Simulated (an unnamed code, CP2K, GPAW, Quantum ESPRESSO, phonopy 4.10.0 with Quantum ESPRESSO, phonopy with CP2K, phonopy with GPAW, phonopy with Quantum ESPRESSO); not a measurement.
## CaSc (Pm-3m): frozen phonons in the unit cell

Is this structure of CaSc (Pm-3m) stable at the zone centre, and do the programs agree?

Program: Quantum ESPRESSO 7.5. Level of theory: DFT PBEsol, scalar-relativistic, plane waves, PseudoDojo norm-conserving pseudopotentials (first level). Results are calculated unless marked as measured.

The structure was built from a prototype and need not be the compound's stable phase.

**1. The starting structure**

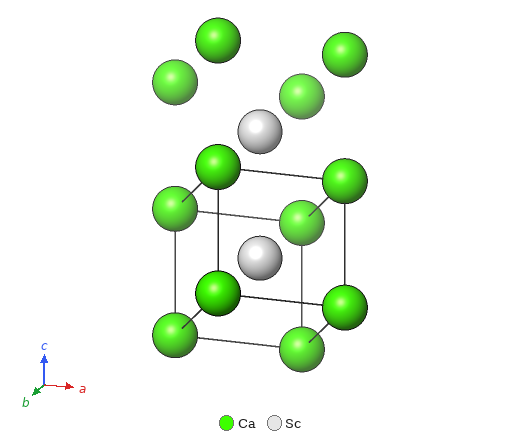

Start, viewed from a free direction; calcium green, scandium white. 1×1×2 cells are drawn. Some periodic images of atoms are drawn too.

**2. A first look**

A cheap run with smearing and empty bands tells whether the crystal has a gap, which sets the smearing width and the k meshes later on.

This step: DFT PBEsol, scalar-relativistic, plane waves, PAW; PAW set soft_1 (unnamed code).

Contents of input.yaml:

```yaml
crystal:
  lattice:
    - [3.992695, 0.0, 0.0]
    - [0.0, 3.992695, 0.0]
    - [0.0, 0.0, 3.992695]
  atoms:
    - { symbol: Ca, position: [0.0, 0.0, 0.0] }
    - { symbol: Sc, position: [0.5, 0.5, 0.5] }
kpoints:
  mp_grid: { grid: [4, 4, 4] }
hamiltonian:
  xc: pbesol
  pseudopotentials: { kind: paw, paw: { folder: soft_1 }, xc_functional: pbe }
scf:
  occupations: { method: gaussian, width: 0.1 }
output:
  forces: true
  stress: true
  eigenvalues: true
```

Started as:

```bash
dft run input.yaml --threads 4 --pin off --max-ram 9216MiB --backend cpu --events-out ev --progress --plain --runs-dir out
```

Numbers of over 12 decimals in the logs are rounded to 6 here.

What it wrote:

```text
Engine: dft, aarch64-unknown-linux-gnu
Pseudopotentials: kind: paw
Pseudopotential: Ca, paw, valence charge 10, recommended cutoff 420 eV (normal), soft_1/Ca.paw
Pseudopotential: Sc, paw, valence charge 11, recommended cutoff 420 eV (normal), soft_1/Sc.paw
Functional definition: PBEsol
  exchange = pbesol_x
  correlation = pbesol_c
Crystal: 2 atoms, lattice volume = 63.650 Å³
Basis set: ecut = 420 eV, 1237 PW (Γ), exchange–correlation on 54×54×54 points (8 copies of the dense FFT grid, shifted against one another)
Bands: 15, of which v1, the nominal top of the filled ones, is band 11 counted from 1 (10 counted from 0)
Symmetry: 48 space group operations
Space group: Pm-3m (ITA 221), of the structure as read, at distance tolerance 4.0e-5 Å
k-points: 10 of 64
Non-local potential: Ca, projectors of the file, l = 0: 3, l = 1: 2, l = 2: 2
Non-local potential: Sc, projectors of the file, l = 0: 3, l = 1: 2, l = 2: 3, l = 3: 1
[...]
E_ewald      = -1448.853945
  E_core_change = 0.247820  (= ΣΔE_core)
  E_smearing   = -0.012160  (= −TS)
  E_closure    = 0.000000  (closes the sum)
  Σ components = -3904.498382   (vs F -3904.498382, Δ=0.00e0)
--- Forces (eV/Å), atoms counted from 1 ---
  atom   1  Ca     0.00000000     0.00000000    -0.00000000
  atom   2  Sc     0.00000000    -0.00000000     0.00000000
  max |Σ_I F_I| component: 2.54e-29 eV/Å
--- Stress (GPa, compression-positive) ---
       -1.707056       0.000000       0.000000
        0.000000      -1.707056       0.000000
        0.000000       0.000000      -1.707056
  P = ⅓ Tr σ = -1.7071 GPa (-17.071 kbar)
--- Band table (eV; the first three rows and the last of 10) ---
  k-point 0: bands = [... 7 lower, -15.1323, 2.2157, 6.1840, 6.1840, 8.2493, 8.2493, 8.2493, 10.0831]
  k-point 1: bands = [... 7 lower, -15.1304, 2.8940, 6.0898, 6.5413, 8.0708, 8.0708, 8.3953, 9.4893]
  k-point 2: bands = [... 7 lower, -15.1285, 4.4948, 4.7807, 7.1179, 7.9067, 7.9067, 8.5658, 8.6783]
  k-point 9: bands = [... 7 lower, -15.1884, 6.6699, 6.6699, 6.6699, 7.1508, 7.1508, 7.1508, 9.0126]
[key lines of the parts left out:]
SCF converged after 7 iterations
Free energy (F): -3904.498382 eV
Fermi energy:    6.811755 eV
```

It took 0.46 s on 4 threads of Arm Neoverse V1, shared host; peak memory 0.3 GiB.

Worked out from the results:

```yaml
pressure: -1.707 GPa
volume_per_atom: 31.82 Å³
gap_on_the_k_mesh: 0 eV
```

No gap opens on this mesh, so smearing is kept; the start stands at -1.7 GPa.

**3. The level's own cell, Quantum ESPRESSO PBEsol**

A level has its own equilibrium cell, which is sought here; levels that aren't relaxed below take the first one's cell. Plane waves with PseudoDojo NC potentials: the basis doesn't move with the atoms and converges with the cutoff.

This step: DFT PBEsol, scalar-relativistic, plane waves, PseudoDojo norm-conserving pseudopotentials (Quantum ESPRESSO 7.5).

Contents of relax.py:

```python
import os
import numpy as np
from ase.io import read, write
from ase.calculators.espresso import Espresso, EspressoProfile
from ase.constraints import FixSymmetry
from ase.optimize import BFGS
from ase.filters import FrechetCellFilter

def calculator(label):
    return Espresso(profile=EspressoProfile(command='mpirun -n 4 pw.x -nk 4', pseudo_dir=os.path.abspath('pseudo')), directory=label,
                    pseudopotentials={'Ca': 'Ca.upf', 'Sc': 'Sc.upf'}, kpts=(10, 10, 10),
                    input_data=dict(ecutwfc=81.0, ecutrho=324.0, occupations='smearing', smearing='fd', degauss=0.00735, conv_thr=1e-10,
                                    mixing_beta=0.7, electron_maxstep=200, tprnfor=True, tstress=True, disk_io='none'))

atoms = read('POSCAR')
atoms.set_constraint(FixSymmetry(atoms, symprec=1e-3))
atoms.calc = calculator('relax')
opt = BFGS(FrechetCellFilter(atoms), trajectory='relax.traj')
if not opt.run(fmax=0.002, steps=80):
    raise RuntimeError('relaxation not converged')
print('cell', atoms.cell.cellpar().round(4), 'volume per atom', round(atoms.get_volume() / len(atoms), 4))
```

Contents of POSCAR:

```
Ca Sc
 1.0000000000000000
     3.9926949999999999    0.0000000000000000    0.0000000000000000
     0.0000000000000000    3.9926949999999999    0.0000000000000000
     0.0000000000000000    0.0000000000000000    3.9926949999999999
 Ca  Sc 
   1   1
Direct
  0.0000000000000000  0.0000000000000000  0.0000000000000000
  0.5000000000000000  0.5000000000000000  0.5000000000000000
```

Started as:

```bash
python relax.py
```

What it wrote:

```text
[clock times left out]
Step          Energy          fmax
BFGS:    0    -2365.979181        0.266081
BFGS:    1    -2365.982029        0.235368
BFGS:    2    -2365.991892        0.009734
BFGS:    3    -2365.991913        0.000306
cell [ 3.9298  3.9298  3.9298 90.     90.     90.    ] volume per atom 30.3437
```

Relaxation path:

```
step  energy less that of the first step (eV)  volume (Å³)
   1                                   0.0000        63.65
   2                                  -0.0028        63.29
   3                                  -0.0127        60.58
   4                                  -0.0127        60.69
```

```
conventional cell, symmetrised  before  after  change
                         a (Å)   3.993  3.930  -1.6 %
                         b (Å)   3.993  3.930  -1.6 %
                         c (Å)   3.993  3.930  -1.6 %
              volume (Å³/atom)   31.82  30.34  -4.7 %
```

Final coordinates:

```cif
data_structure
_symmetry_space_group_name_H-M 'P 1'
_symmetry_Int_Tables_number 1
_cell_length_a 3.9298
_cell_length_b 3.9298
_cell_length_c 3.9298
_cell_angle_alpha 90.000
_cell_angle_beta 90.000
_cell_angle_gamma 90.000
_cell_volume 60.69
loop_
_atom_site_label
_atom_site_type_symbol
_atom_site_fract_x
_atom_site_fract_y
_atom_site_fract_z
_atom_site_occupancy
Ca1 Ca 0.00000 0.00000 0.00000 1
Sc2 Sc 0.50000 0.50000 0.50000 1
```

Worked out from the results:

```yaml
volume_per_atom: 30.34 Å³
```

The cutoff is raised for this step, since the stress converges more slowly than the forces and a low one would shrink the cell.

**4. Forces on displaced atoms, Quantum ESPRESSO PBEsol (own cell)**

At the zone centre all cells move alike, so single atoms of the unit cell are moved, by 0.03 Å along the few directions that symmetry leaves unlike.

Contents of forces.py:

```python
import os
import numpy as np
from ase.io import read, write
from ase.calculators.espresso import Espresso, EspressoProfile
from glob import glob

def calculator(label):
    return Espresso(profile=EspressoProfile(command='mpirun -n 4 pw.x -nk 4', pseudo_dir=os.path.abspath('pseudo')), directory=label,
                    pseudopotentials={'Ca': 'Ca.upf', 'Sc': 'Sc.upf'}, kpts=(10, 10, 10),
                    input_data=dict(ecutwfc=70.0, ecutrho=280.0, occupations='smearing', smearing='fd', degauss=0.00735, conv_thr=1e-10,
                                    mixing_beta=0.7, electron_maxstep=200, tprnfor=True, tstress=False, disk_io='none'))

forces = []
for name in sorted(glob('POSCAR-*')):
    atoms = read(name, format='vasp')
    atoms.calc = calculator(name.replace('POSCAR', 'disp'))
    forces.append(atoms.get_forces())
    print(name, 'energy', round(atoms.get_potential_energy(), 6), 'eV  largest force', round(float(abs(forces[-1]).max()), 5), 'eV/A', flush=True)
np.save('forces.npy', np.array(forces))
```

Contents of POSCAR:

```
Ca Sc
 1.0000000000000000
     3.9297624000000018    0.0000000000000000    0.0000000000000000
     0.0000000000000000    3.9297624000000018    0.0000000000000000
     0.0000000000000000    0.0000000000000000    3.9297624000000018
 Ca  Sc 
   1   1
Direct
  0.0000000000000000  0.0000000000000000  0.0000000000000000
  0.5000000000000000  0.5000000000000000  0.5000000000000000
```

Contents of displace.py:

```python
import phonopy
from phonopy.interface.calculator import read_crystal_structure, write_supercells_with_displacements

cell, info = read_crystal_structure('POSCAR', interface_mode='vasp')
ph = phonopy.Phonopy(cell, supercell_matrix=[1, 1, 1], primitive_matrix='P')
ph.generate_displacements(distance=0.03)
write_supercells_with_displacements('vasp', ph.supercell, ph.supercells_with_displacements)
ph.save('phonopy_disp.yaml')
print(len(ph.supercells_with_displacements), 'displaced supercells of', len(ph.supercell), 'atoms')
```

Started as:

```bash
python displace.py
python forces.py
```

What it wrote:

```text
POSCAR-001 energy -2365.986751 eV  largest force 0.09522 eV/A
POSCAR-002 energy -2365.986751 eV  largest force 0.09521 eV/A
```

The largest force component is 0.095 eV/Å.

**5. From forces to phonons, Quantum ESPRESSO PBEsol (own cell)**

Forces over shifts give the constants, symmetry fills in the rest, and the drift of the forces is removed so that the acoustic modes vanish at Γ.

Contents of phonons.py:

```python
import numpy as np
import phonopy

ph = phonopy.load('phonopy_disp.yaml', produce_fc=False, is_nac=False)
f = np.load('forces.npy')
ph.forces = f - f.mean(axis=1, keepdims=True)
ph.produce_force_constants()
ph.symmetrize_force_constants()
ph.run_qpoints([[0, 0, 0]])
print('THz', np.round(ph.qpoints.frequencies[0], 3))
ph.set_irreps([0, 0, 0], degeneracy_tolerance=0.05)
ph.show_irreps()
```

Started as:

```bash
python phonons.py
```

What it wrote:

```text
THz [-0.    0.    0.    6.05  6.05  6.05]

-------------------------------
  Irreducible representations
-------------------------------
q-point: [0. 0. 0.]
Point group: m-3m
Point group at q-point: m-3m

Original rotation matrices:

     1         2         3         4         5         6
 --------  --------  --------  --------  --------  --------
  1  0  0  -1  0  0   0 -1  0   0  1  0  -1  0  0   1  0  0
  0  1  0   0 -1  0   1  0  0  -1  0  0   0 -1  0   0  1  0
  0  0  1   0  0 -1   0  0  1   0  0 -1   0  0  1   0  0 -1

     7         8         9        10        11        12
 --------  --------  --------  --------  --------  --------
  0  1  0   0 -1  0   1  0  0  -1  0  0   0 -1  0   0  1  0
 -1  0  0   1  0  0   0 -1  0   0  1  0  -1  0  0   1  0  0
  0  0  1   0  0 -1   0  0 -1   0  0  1   0  0 -1   0  0  1

    13        14        15        16        17        18
 --------  --------  --------  --------  --------  --------
 -1  0  0   1  0  0   0  1  0   0 -1  0   0  0  1   0  0 -1
  0  1  0   0 -1  0   1  0  0  -1  0  0   1  0  0  -1  0  0
  0  0 -1   0  0  1   0  0 -1   0  0  1   0  1  0   0 -1  0

    19        20        21        22        23        24
 --------  --------  --------  --------  --------  --------
  0  0  1   0  0 -1   0  0  1   0  0 -1   0  0  1   0  0 -1
  0 -1  0   0  1  0  -1  0  0   1  0  0   0  1  0   0 -1  0
  1  0  0  -1  0  0   0 -1  0   0  1  0  -1  0  0   1  0  0

    25        26        27        28        29        30
 --------  --------  --------  --------  --------  --------
  0  0 -1   0  0  1   0  0 -1   0  0  1   0  0 -1   0  0  1
  1  0  0  -1  0  0   0 -1  0   0  1  0  -1  0  0   1  0  0
  0 -1  0   0  1  0  -1  0  0   1  0  0   0  1  0   0 -1  0

    31        32        33        34        35        36
 --------  --------  --------  --------  --------  --------
  0  0 -1   0  0  1   0  1  0   0 -1  0   1  0  0  -1  0  0
[...]
37        38        39        40        41        42
 --------  --------  --------  --------  --------  --------
[...]
43        44        45        46        47        48
 --------  --------  --------  --------  --------  --------
[...]
Transformation matrix:

 1.000  0.000  0.000
 0.000  1.000  0.000
 0.000  0.000  1.000

Rotation matrices after transformation matrix:

     E         i        C4        S4       C4^2       sgh
 --------  --------  --------  --------  --------  --------
[...]
C4        S4       C4^2       sgh       C2        sgd
 --------  --------  --------  --------  --------  --------
[...]
C4^2       sgh       C2        sgd       C3        S6
 --------  --------  --------  --------  --------  --------
[...]
C2        sgd       C3        S6        C4        S4
 --------  --------  --------  --------  --------  --------
[...]
C3        S6        C2        sgd       C3        S6
 --------  --------  --------  --------  --------  --------
[...]
C4        S4        C3        S6        C4        S4
 --------  --------  --------  --------  --------  --------
[...]
0  1  0   0 -1  0   0  0  1   0  0 -1   0  0  1   0  0 -1
  1  0  0  -1  0  0   1  0  0  -1  0  0   0 -1  0   0  1  0

    C3        S6        C2        sgd       C3        S6
 --------  --------  --------  --------  --------  --------
  0 -1  0   0  1  0  -1  0  0   1  0  0   0 -1  0   0  1  0
  0  0  1   0  0 -1   0  0  1   0  0 -1   0  0 -1   0  0  1
 -1  0  0   1  0  0   0  1  0   0 -1  0   1  0  0  -1  0  0

    C2        sgd       C3        S6        C4        S4
 --------  --------  --------  --------  --------  --------
 -1  0  0   1  0  0   0  1  0   0 -1  0   1  0  0  -1  0  0
  0  0 -1   0  0  1   0  0 -1   0  0  1   0  0 -1   0  0  1
  0 -1  0   0  1  0  -1  0  0   1  0  0   0  1  0   0 -1  0

Character table:

  1 (  -0.000): T1u
    ( 3,   0.0) ( 3, 180.0) ( 1,   0.0) ( 1, 180.0) ( 1, 180.0) ( 1,   0.0)
    ( 1,   0.0) ( 1, 180.0) ( 1, 180.0) ( 1,   0.0) ( 1, 180.0) ( 1,   0.0)
    ( 1, 180.0) ( 1,   0.0) ( 1, 180.0) ( 1,   0.0) ( 0,   0.0) ( 0,   0.0)
    ( 1, 180.0) ( 1,   0.0) ( 0,   0.0) ( 0,   0.0) ( 1,   0.0) ( 1, 180.0)
    ( 0,   0.0) ( 0,   0.0) ( 1, 180.0) ( 1,   0.0) ( 0,   0.0) ( 0,   0.0)
    ( 1,   0.0) ( 1, 180.0) ( 0,   0.0) ( 0,   0.0) ( 1,   0.0) ( 1, 180.0)
    ( 0,   0.0) ( 0,   0.0) ( 1, 180.0) ( 1,   0.0) ( 0,   0.0) ( 0,   0.0)
    ( 1, 180.0) ( 1,   0.0) ( 0,   0.0) ( 0,   0.0) ( 1,   0.0) ( 1, 180.0)

  4 (   6.050): T1u
    ( 3,   0.0) ( 3, 180.0) ( 1,   0.0) ( 1, 180.0) ( 1, 180.0) ( 1,   0.0)
    ( 1,   0.0) ( 1, 180.0) ( 1, 180.0) ( 1,   0.0) ( 1, 180.0) ( 1,   0.0)
    ( 1, 180.0) ( 1,   0.0) ( 1, 180.0) ( 1,   0.0) ( 0,   0.0) ( 0,   0.0)
    ( 1, 180.0) ( 1,   0.0) ( 0,   0.0) ( 0,   0.0) ( 1,   0.0) ( 1, 180.0)
    ( 0,   0.0) ( 0,   0.0) ( 1, 180.0) ( 1,   0.0) ( 0,   0.0) ( 0,   0.0)
    ( 1,   0.0) ( 1, 180.0) ( 0,   0.0) ( 0,   0.0) ( 1,   0.0) ( 1, 180.0)
    ( 0,   0.0) ( 0,   0.0) ( 1, 180.0) ( 1,   0.0) ( 0,   0.0) ( 0,   0.0)
    ( 1, 180.0) ( 1,   0.0) ( 0,   0.0) ( 0,   0.0) ( 1,   0.0) ( 1, 180.0)
```

Worked out from the results:

| Item | Value |
| --- | --- |
| highest optical zone-centre mode (no LO-TO term) | 201.8 cm⁻¹ |
| lowest optical zone-centre mode | 201.8 cm⁻¹ |

No LO-TO term; unit eigenvectors of the mass-weighted matrix. The modes at Γ (shares of kinetic energy by element, %):

```
mode  frequency (cm⁻¹)  symmetry  Ca %  Sc %
   1               0.0       T1u    47    53
   2               0.0       T1u    47    53
   3               0.0       T1u    47    53
   4             201.8       T1u    53    47
   5             201.8       T1u    53    47
   6             201.8       T1u    53    47
```

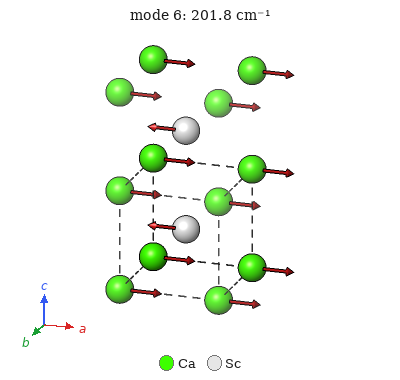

Displacement patterns of mode 6 at Γ; arrows are exaggerated. 1×1×2 cells are drawn. Some periodic images of atoms are drawn too.

The lowest optical mode at Γ lies at 202 cm⁻¹.

**6. Forces on displaced atoms, GPAW LDA**

Plane waves don't move with the atoms and converge with the cutoff; the PAW setups add fixed atomic parts.

This step: DFT LDA, scalar-relativistic, plane waves, GPAW PAW setups (GPAW 26.7.0).

Contents of forces.py:

```python
import os
import numpy as np
from ase.io import read, write
from gpaw import GPAW, PW, FermiDirac
from glob import glob
from ase.parallel import parprint, world

def calculator(label):
    return GPAW(mode=PW(500), xc='LDA', kpts={'size': (10, 10, 10), 'gamma': True}, occupations=FermiDirac(0.1),
                convergence={'forces': 1e-4, 'density': 1e-7}, maxiter=200, txt=label + '.txt')

forces = []
for name in sorted(glob('POSCAR-*')):
    atoms = read(name, format='vasp')
    atoms.calc = calculator(name.replace('POSCAR', 'disp'))
    forces.append(atoms.get_forces())
    parprint(name, 'energy', round(atoms.get_potential_energy(), 6), 'eV  largest force', round(float(abs(forces[-1]).max()), 5), 'eV/A', flush=True)
if world.rank == 0:
    np.save('forces.npy', np.array(forces))
```

POSCAR is that of step 4.

displace.py is that of step 4.

Started as:

```bash
python displace.py
mpirun -n 4 gpaw python forces.py
```

What it wrote:

```text
POSCAR-001 energy -6.890394 eV  largest force 0.08896 eV/A
POSCAR-002 energy -6.890393 eV  largest force 0.08896 eV/A
```

Numbers from this step:

| Quantity | Value |
| --- | --- |
| net force left over, by displaced cell | 0, 0 eV/Å |

The largest force component is 0.089 eV/Å.

[end of part 1 of 3]

[Host names and launcher messages were left out of these logs when they were recorded.]

[Logs are printed without paths, hosts, clocks, repeated set-up lines and the standing remarks that a program may print on its own settings, such as how far it seeks lower states.]

[Hosts, paths, dates, database ids (printed as entryN), source tags and the programs' standing remarks are cut or masked in the printed files.]
